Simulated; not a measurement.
Geometry relaxation, with input and output: GeF

System: GeF, multiplicity 2.
Method: wB97X-V/def2-SVP, UKS.

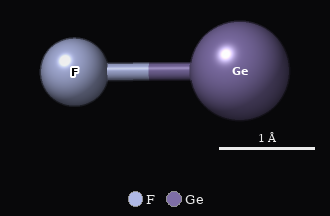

Fig. 1: The input geometry (ball-and-stick view, seen on its broad side). Sticks mark near contacts. Bond lengths as drawn: F–Ge 1.75 Å.

## The input
```yaml
crystal:
  periodic: [false, false, false]
  atoms:
    - {symbol: F, position_ang: [0.110400, 1.418700, 0.206200]}
    - {symbol: Ge, position_ang: [-0.762800, 0.035600, -0.410300]}
basis:
  gaussian:
    orbitals: def2-SVP
hamiltonian:
  xc: {name: wB97X-V}
relax: {}
magnetization:
  spin_polarized: true
  initial_magnetization: 1
```

Launch command:
```bash
dft run run.yaml --threads 1 --pin off --max-ram 3480MiB --events-out events.jsonl --progress --plain --runs-dir runs
```

## Log
```
The last accepted step is kept in runs//last_step.txt (removed where the run ends without a failure and the disk answers)
Functional definition: wB97X-V
  name "wB97X-V"
  parameter omega = 0.3/bohr
  parameter cx = 0.167
  parameter cx1 = 0.603
  parameter cx2 = 1.194
  parameter css0 = 0.556
  parameter css1 = -0.257
  parameter cos0 = 1.219
  parameter cos1 = -1.850
  parameter b = 6.0
  parameter c = 0.01
  exchange = spin_sum(e_x_unif_sr(omega)*poly(b97_u_x, 1 - cx, cx1, cx2)) + cx*exact_x_sr(omega) + exact_x_lr(omega)
  correlation = spin_sum(e_c_pw_same_spin*poly(b97_u_same, css0, css1))
      + integral(e_c_pw_opposite_spin*poly(b97_u_opposite, cos0, cos1)) + vv10(b, c)
475 factors; integrals over basis functions are off by at most 3.8e-4 eV
112 factors; integrals over basis functions are off by at most 3.1e-6 eV
mean field evaluation 1: about -59217.1179 eV, gradient 2.3e1 eV
mean field evaluation 2: about -59215.6416 eV, gradient 3.4e1 eV
mean field evaluation 4: about -59219.0584 eV, gradient 4.6e-1 eV
mean field evaluation 8: about -59219.0620 eV, gradient 1.5e-2 eV
mean field evaluation 16: about -59219.0620 eV, gradient 4.4e-5 eV
mean field -59219.06198438 eV, -2176.2603878041 hartree, gradient 4.4e-5 eV, S^2 0.753126; 0 other end points of the search recorded, 0 dependent functions left out
the calculation of the forces begins
reference -59219.06198418 eV, -2176.2603877967 hartree; 21, 20 occupied and 25, 26 virtual orbitals, 475 factors
relax step   1: F+E_penalty+E_count = -59219.06198438 eV  Δ(F+E_penalty+E_count) = +0.000e0 eV  max|allowed force component| = 1.474e-1 eV/Å  Δτ_max = 0.0000 Å  (30 SCF iters, accepted)
these checks for a lower state are left out or cut short: starts, cluster_reference, orbital_swaps, neighbouring_geometries, increment
475 factors; integrals over basis functions are off by at most 3.8e-4 eV
112 factors; integrals over basis functions are off by at most 3.1e-6 eV
mean field -59219.06246885 eV, -2176.2604056081 hartree, gradient 8.5e-5 eV, S^2 0.753123; 0 other end points of the search recorded, 0 dependent functions left out
the calculation of the forces begins
reference -59219.06246865 eV, -2176.2604056007 hartree; 21, 20 occupied and 25, 26 virtual orbitals, 475 factors
relax step   2: F+E_penalty+E_count = -59219.06246885 eV  Δ(F+E_penalty+E_count) = -4.845e-4 eV  max|allowed force component| = 6.872e-2 eV/Å  Δτ_max = 0.0018 Å  (26 SCF iters, accepted)
these checks for a lower state are left out or cut short: starts, cluster_reference, orbital_swaps, neighbouring_geometries, increment
475 factors; integrals over basis functions are off by at most 3.7e-4 eV
112 factors; integrals over basis functions are off by at most 3.1e-6 eV
mean field -59219.06260542 eV, -2176.2604106270 hartree, gradient 7.0e-5 eV, S^2 0.753121; 0 other end points of the search recorded, 0 dependent functions left out
the calculation of the forces begins
reference -59219.06260522 eV, -2176.2604106197 hartree; 21, 20 occupied and 25, 26 virtual orbitals, 475 factors
relax step   3: F+E_penalty+E_count = -59219.06260542 eV  Δ(F+E_penalty+E_count) = -1.366e-4 eV  max|allowed force component| = 7.632e-4 eV/Å  Δτ_max = 0.0016 Å  (25 SCF iters, accepted)
475 factors; integrals over basis functions are off by at most 3.7e-4 eV
112 factors; integrals over basis functions are off by at most 3.1e-6 eV
mean field evaluation 32: about -59219.0523 eV, gradient 8.6e-1 eV
```

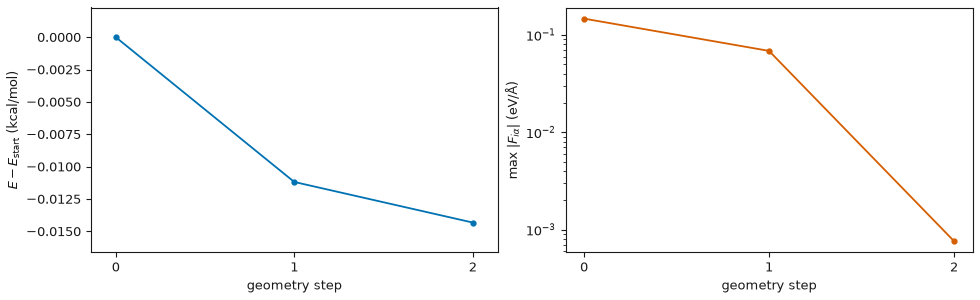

Fig. 2: Progress of the relaxation, step by step (the first geometry is step 0 here and step 1 in the log). The atoms keep their places after the best rigid fit (all moves are under 0.005 Å). Among the contacts that change: F1–Ge2 1.748 → 1.755 Å. After 2 geometry steps the energy has fallen by 0.01 kcal/mol. Largest force component: 0.15 eV/Å at the start, 0.00076 eV/Å at the end. (Atoms are counted from 1 in the order of the input.)

```
mean field -59219.06260542 eV, -2176.2604106270 hartree, gradient 7.0e-5 eV, S^2 0.753121; 1 other end points of the search recorded, 0 dependent functions left out
the calculation of the forces begins
reference -59219.06260522 eV, -2176.2604106197 hartree; 21, 20 occupied and 25, 26 virtual orbitals, 475 factors
Total energy: -59219.06260522 eV, -2176.2604106197 hartree
Atom 0 at     0.112066     1.421339     0.207376 Å, force     0.000482     0.000763     0.000340 eV/Å
Atom 1 at    -0.764466     0.032961    -0.411476 Å, force    -0.000482    -0.000763    -0.000340 eV/Å
Dipole moment:    -0.182808    -0.289558    -0.129067 e Å
```

## Trajectory as extended XYZ (Å, eV, eV/Å), 3 frames, from step=1 to step=3
```
2
Properties=species:S:1:pos:R:3:forces:R:3 step=1 energy=-59219.06198
F     0.1104    1.4187    0.2062    0.0931   0.1474   0.0657
Ge   -0.7628    0.0356   -0.4103   -0.0931  -0.1474  -0.0657
2
Properties=species:S:1:pos:R:3:forces:R:3 step=2 energy=-59219.06247
F     0.1113    1.4201    0.2068    0.0434   0.0687   0.0306
Ge   -0.7637    0.0342   -0.4109   -0.0434  -0.0687  -0.0306
2
Properties=species:S:1:pos:R:3:forces:R:3 step=3 energy=-59219.06260
F     0.1121    1.4213    0.2074    0.0005   0.0008   0.0003
Ge   -0.7645    0.0330   -0.4115   -0.0005  -0.0008  -0.0003
```

## Results in brief

```csv
quantity,value
outcome,converged
total energy,−2176.260411 hartree
basis functions,46
largest force,0.001 eV/Å
⟨S²⟩,0.753
SCF solution under orbital rotations,stable
dipole moment,1.76 D
hardware,"1 thread of Intel Xeon (Granite Rapids), 96 GiB of memory available, shared host"
wall time,8.4 s
peak memory,0.18 GiB
```
